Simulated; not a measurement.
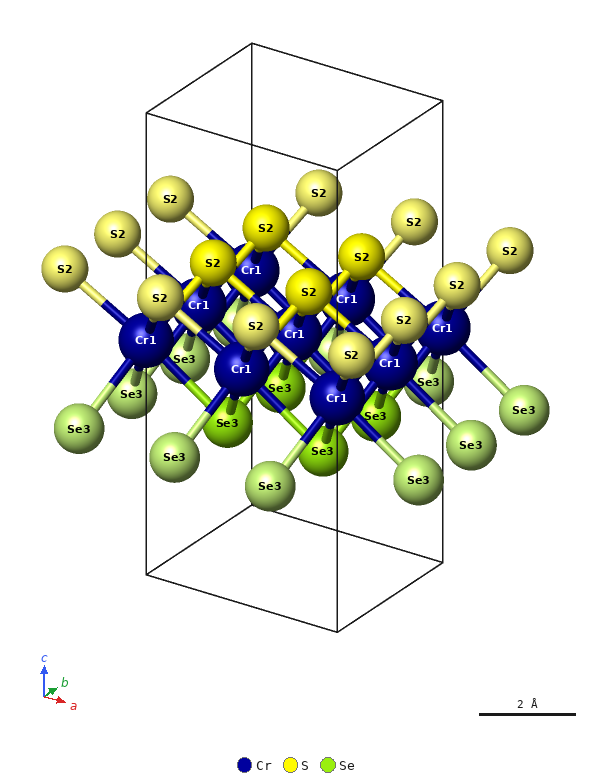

Figure 1. The structure as given in the input (ball-and-stick view of the 2 × 2 repeat of the cell, with the vacuum cut short, seen slightly off an axis; neighbours outside the cell are drawn fainter; atoms are numbered from 1 in the order of the input). An atom can appear more than once, as a periodic image.

Single-point calculation, with input and output: CrSeS

CrSeS (slab, 3 atoms in the cell), computed with DFT, PBE, plane waves, PAW, no spin polarisation.

The geometry comes from this level: r2SCAN. It belongs to a series of runs on one base structure; here: accuracy = low. Figures and captions count atoms from 1; the log counts them from 0 in places.

**Input file**
```yaml
crystal:
  lattice:
    - [3.1546729291, 0.0, 0.0]
    - [-1.5773364646, 2.7320268972, 0.0]
    - [0.0, 0.0, 29.809797736]
  atoms:
    - { symbol: Cr, position: [0.0, 0.0, 0.304611783] }
    - { symbol: S, position: [0.3333333333, 0.6666666667, 0.3508380494] }
    - { symbol: Se, position: [0.6666666667, 0.3333333333, 0.2502926433] }
  periodic: [true, true, false]
kpoints:
  mp_grid: { grid: [6, 6, 1] }
hamiltonian:
  xc: pbe
scf:
  occupations: { method: fermi_dirac, width: 0.02 }
  n_extra_bands: 4
output:
  forces: true
  stress: true
  eigenvalues: true
accuracy: low
```

Hardware: 4 threads of Arm Neoverse V1, 24 GiB of memory available, shared host.

Launch command:
```bash
dft run input.yaml --threads 4 --pin off --max-ram 4608MiB --backend cpu --events-out ev --progress --plain --runs-dir out
```

**Output**
```
scf.n_extra_bands = 4 over 18 filled bands (N_el = 36.0): the run solves 22 bands
Engine: dft, aarch64-unknown-linux-gnu
Pseudopotentials: kind: paw
Pseudopotential: Cr, paw, valence charge 14, recommended cutoff 420 eV (normal), Cr.paw
Pseudopotential: S, paw, valence charge 6, recommended cutoff 420 eV (normal), S.paw
Pseudopotential: Se, paw, valence charge 16, recommended cutoff 420 eV (normal), Se.paw
Functional definition: PBE
  parameter kappa = 0.804
  parameter beta = 0.06672455060314922
  exchange = pbe_x(kappa = kappa, mu = beta*pi^2/3)
  correlation = pbe_c(beta = beta)
Crystal: 3 atoms, lattice volume = 256.920 Å³
Basis set: ecut = 420 eV, 4959 PW (Γ), exchange–correlation on 48×48×400 points (8 copies of the dense FFT grid, shifted against one another)
Bands: 22, of which v1, the nominal top of the filled ones, is band 18 counted from 1 (17 counted from 0)
Symmetry: 6 space group operations
Space group: P3m1 (ITA 156), of the structure as read, at distance tolerance 6.4e-5 Å
k-points: 7 of 36 (time reversal used)
Non-local potential: Cr, projectors of the file, l = 0: 3, l = 1: 2, l = 2: 3, l = 3: 1
Non-local potential: S, projectors of the file, l = 0: 2, l = 1: 2, l = 2: 2
Non-local potential: Se, projectors of the file, l = 0: 2, l = 1: 2, l = 2: 3, l = 3: 1
PAW form: soft (Blöchl's): semilocal exchange-correlation on the pseudo side does not see the compensation charge
PAW one-centre angular grid: Cr, 590 points (default); XC on 64 Gauss nodes
PAW one-centre angular grid: S, 110 points (default); XC on 64 Gauss nodes
PAW one-centre angular grid: Se, 590 points (default); XC on 64 Gauss nodes
Initial density: superposition of atomic densities (neutral atoms: chi_scale 0, normalization atom), corrected by the library's trained network
Initial wavefunctions: pseudopotential atomic-orbital guess
Functional: x = pbe(κ = 0.804, μ = 0.2195149727645171), c = pbe(β = 0.06672455060314922)
SCF iter   1: F=—  HF=-9750.147246 eV  |F-HF|=—  |Δ(HF+E_count)|=         —  Δρ=2.59e-3  dr2=4.50e-2  ethr=1.77e-3  ⟨swp⟩=14.0  Hψ=1180  notcnv=0
preconditioner: auto → LDOS  [insulator: Δε(μ)=0.530 eV  Ē_g=6.908 eV  σ=0.020 eV  W_gap=0.72  n_scr=18 (ndim 8)  ℏωp=9.8 eV  f_vac=0.771  D(μ)=4.38/eV (n_scr^D=16)  ε∞_Penn≈3.0  β→1.0]
SCF iter   2: F=—  HF=-9750.146215 eV  |F-HF|=—  |Δ(HF+E_count)|=   1.03e-3  Δρ=8.87e-4  dr2=1.16e-2  ethr=1.25e-4  ⟨swp⟩=3.1  Hψ=351  notcnv=0
SCF iter   3: F=—  HF=-9750.145450 eV  |F-HF|=—  |Δ(HF+E_count)|=   7.65e-4  Δρ=4.29e-4  dr2=1.41e-3  ethr=3.22e-5  ⟨swp⟩=2.7  Hψ=247  notcnv=0
SCF iter   4: F=—  HF=-9750.145317 eV  |F-HF|=—  |Δ(HF+E_count)|=   1.33e-4  Δρ=1.58e-4  dr2=4.39e-5  ethr=3.93e-6  ⟨swp⟩=3.0  Hψ=245  notcnv=0
SCF iter   5: F=—  HF=-9750.145249 eV  |F-HF|=—  |Δ(HF+E_count)|=   6.76e-5  Δρ=7.27e-5  dr2=5.27e-6  ethr=1.22e-7  ⟨swp⟩=3.1  Hψ=282  notcnv=0
SCF iter   6: F=—  HF=-9750.145250 eV  |F-HF|=—  |Δ(HF+E_count)|=   7.75e-7  Δρ=1.30e-5  dr2=3.38e-7  ethr=1.46e-8  ⟨swp⟩=2.7  Hψ=275  notcnv=0
SCF iter   7: F=-9750.145251 eV  HF=-9750.145251 eV  |F-HF|=2.01e-7  |Δ(HF+E_count)|=   6.78e-7  Δρ=4.52e-6  dr2=2.75e-8  ethr=2.78e-10  ⟨swp⟩=10.0  Hψ=847  notcnv=0
SCF 1 converged in 7 iterations: F = -9750.145251 eV  dr2 = 2.75e-8
  greatest PAW one-centre occupation: 1.000 electrons in one spin orbital (limit 2), on the Cr atom at site 0 (counted from 0), in its partial waves of l = 0
```

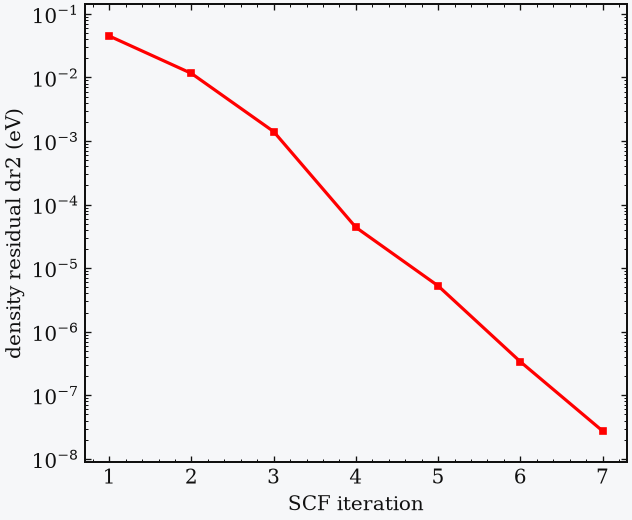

Figure 2. Convergence of the self-consistent field: density residual dr2 against the SCF iteration. The residual falls at every step.

```
SCF converged after 7 iterations
Free energy (F): -9750.145251 eV
Harris-Foulkes:  -9750.145251 eV  (|F-HF|=2.01e-7)
Internal energy: -9750.139349 eV  (E = F + TS)
E sigma→0 (E₀):  -9750.142300 eV
Entropy (-TS):   -0.005902 eV (-1.967 meV/atom)
Fermi energy:    -4.806095 eV
--- Per-component energies (eV) ---
  E_band       = -1165.250391
  E_kinetic    = 569.200658
  E_local      = -86399.062919  (includes V_loc(G=0)·N_el)
  E_nonlocal   = -487.757725
  E_hartree    = 42771.120480
  E_xc         = -341.364792
  E_vxc        = -364.315474  (∫ρ·V_xc dr)
  E_paw        = -3706.681886  (= ΣΔE_a)
  E_vpaw       = -25.542648  (= ΣTr[D̂ρ^β])
  E_aug_tail   = -0.000195  (compensation charges beyond the density's cutoff)
  E_ewald      = 37844.407031
  E_smearing   = -0.005902  (= −TS)
  E_closure    = 0.000000  (closes the sum)
  Σ components = -9750.145251   (vs F -9750.145251, Δ=0.00e0)
--- Forces (eV/Å), atoms counted from 1 ---
  atom   1  Cr    -0.00000000    -0.00000000     0.05073214
  atom   2  S     -0.00000000     0.00000000     0.23396009
  atom   3  Se    -0.00000000     0.00000000    -0.28473827
  max |Σ_I F_I| component: 4.60e-5 eV/Å
--- 2D stress c σ (N/m, compression-positive) ---
        0.556372      -0.000000       0.000000
       -0.000000       0.556372       0.000000
        0.000000       0.000000       0.000000
  P = ½ c Tr σ = 0.5564 N/m
--- Band table (eV; the first three rows and the last of 7) ---
  k-point 0: bands = ["-77.1155", "-53.2257", "-53.2257", "-53.1510", "-53.1510", "-53.1244", "-48.4866", "-48.4866", "-48.4052", "-20.2544", "-18.9143", "-10.9422", "-7.9747", "-7.9747", "-7.6570", "-5.7427", "-5.7427", "-5.4050", "-4.1309", "-4.1309", "-1.8074", "-1.8074"]
  k-point 1: bands = ["-77.1133", "-53.2258", "-53.2239", "-53.1518", "-53.1513", "-53.1235", "-48.5100", "-48.4921", "-48.4005", "-19.8294", "-18.6451", "-10.4871", "-9.0447", "-7.9018", "-7.2379", "-6.8750", "-6.1824", "-5.6152", "-4.4823", "-4.0391", "-3.0343", "-2.1406"]
  k-point 2: bands = ["-77.1089", "-53.2258", "-53.2202", "-53.1533", "-53.1519", "-53.1217", "-48.5564", "-48.5030", "-48.3909", "-18.7477", "-18.0146", "-10.4018", "-9.8873", "-9.2874", "-8.0176", "-7.4212", "-6.3551", "-6.0881", "-4.4759", "-4.4624", "-2.7751", "-2.2734"]
  k-point 6: bands = ["-77.1055", "-53.2220", "-53.2212", "-53.1536", "-53.1532", "-53.1204", "-48.5516", "-48.5508", "-48.3838", "-17.6368", "-17.4124", "-10.3326", "-10.3104", "-10.2562", "-8.9088", "-8.2390", "-8.1187", "-4.7862", "-4.7548", "-4.7015", "-3.0815", "-2.7685"]
```

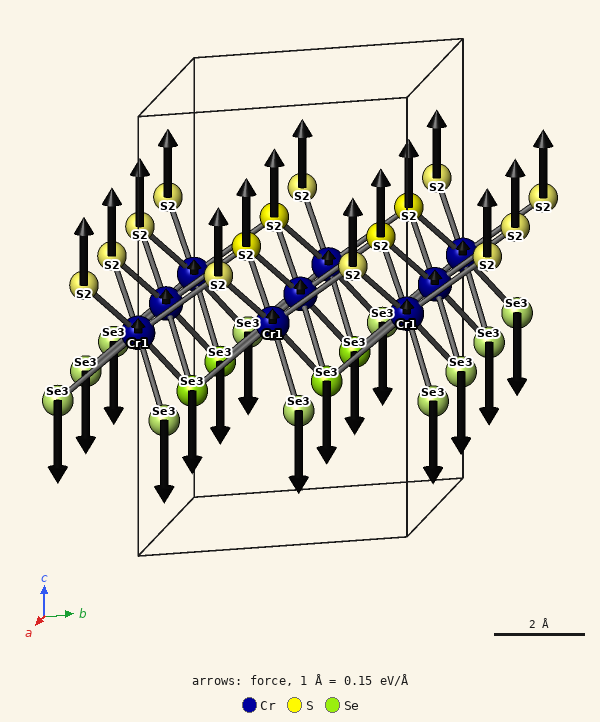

Figure 3. Forces on the atoms as black arrows (ball-and-stick view of the 2 × 2 repeat of the cell, with the vacuum cut short, seen slightly off an axis; neighbours outside the cell are drawn fainter; atoms are numbered from 1 in the order of the input). The largest act on Se3 (0.28 eV/Å); S2 (0.23 eV/Å). The geometry is not a stationary point of this energy.

**Key numbers**

```tsv
quantity	value
outcome	converged
electrons treated	36
free energy	−9750.1453 eV
Fermi energy	−4.806 eV
band gap	none (metallic)
largest force (length of the vector)	0.285 eV/Å
wall time	1.3 s (CPU time 4.5 s)
peak memory	0.49 GiB
```

**Remarks**

Settings chosen away from the usual ones: accuracy = low. The input asks for low accuracy. The run has no spin polarisation, so a magnetic state may lie lower.
